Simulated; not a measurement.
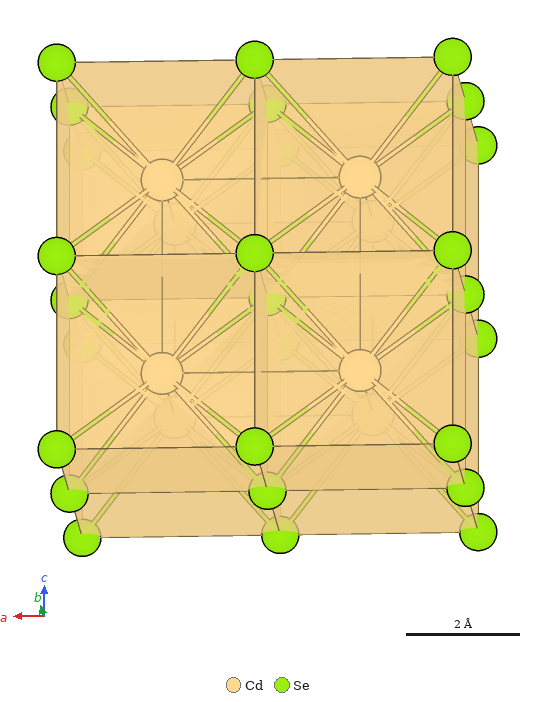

*The input geometry (polyhedral view of the cell of the calculation, seen at an oblique angle; polyhedra are completed across the faces of the cell). An atom can appear more than once, as a periodic image.*

**Wannier-function calculation, with input and output: CdSe**

- system: CdSe (Pm-3m, 2 atoms in the cell)
- method: DFT, PBE, plane waves, PAW

The structure was built on a prototype by a generator. The geometry comes from this level: r2SCAN.

Input:
```yaml
crystal:
  lattice:
    - [3.5331017334, 0.0, 0.0]
    - [0.0, 3.5331017334, 0.0]
    - [0.0, 0.0, 3.5331017334]
  atoms:
    - { symbol: Cd, position: [0.0, 0.0, 0.0] }
    - { symbol: Se, position: [0.5, 0.5, 0.5] }
kpoints:
  mp_grid: { grid: [6, 6, 6] }
  band_path:
    path:
      - [[0.0, 0.0, 0.0], [8.823452587718e-51, 0.5, -1.584774277358e-68], [0.5, 0.5, -1.45362731462e-34], [0.0, 0.0, 0.0], [0.5, 0.5, 0.5], [8.823452587718e-51, 0.5, -1.584774277358e-68]]
      - [[0.5, 0.5, 0.5], [0.5, 0.5, -1.45362731462e-34]]
    npoints: 10
hamiltonian:
  xc: pbe
scf:
  occupations: { method: fermi_dirac, width: 0.02 }
  n_extra_bands: 8
output:
  forces: false
  stress: false
  eigenvalues: true
  wannier:
    kmesh: [6, 6, 6]
    projections:
      - { species: Se, l: s, shell: 4 }
      - { species: Se, l: p, shell: 4 }
      - { species: Cd, l: s, shell: 5 }
      - { species: Cd, l: p, shell: 5 }
    minimise: true
    write_hr: true
    conv_tol: 1.0e-08
    max_iter: 1000
    disentanglement: { window: [17.9, 3.9] }
```

Launched with:
```bash
dft run input.yaml --threads 4 --pin off --max-ram 3686MiB --backend cpu --events-out ev --progress --plain --runs-dir out
```

The program's output:
```
Error: invalid value for `output.wannier.disentanglement.window`: [17.9, 3.9] eV must be finite with min < max
```

What the run reported:

| quantity | value |
| --- | --- |
| outcome | refused by the program |
| space group (tolerance 0.01 Å) | Pm-3m (221) |
| hardware | 4 threads of Arm Neoverse V2, 24 GiB of memory available, shared host |

Diagnosis:

Some settings of this run were drawn to be unusual or wrong. The program refused the input: “invalid value for `output.wannier.disentanglement.window`: [17.9, 3.9] eV must be finite with min < max”

Run time: the run behind this (2 atoms in its input) lasted 0.07 s of wall time on 4 threads of Arm Neoverse V2. The machine was shared with other jobs. The program was a development build.
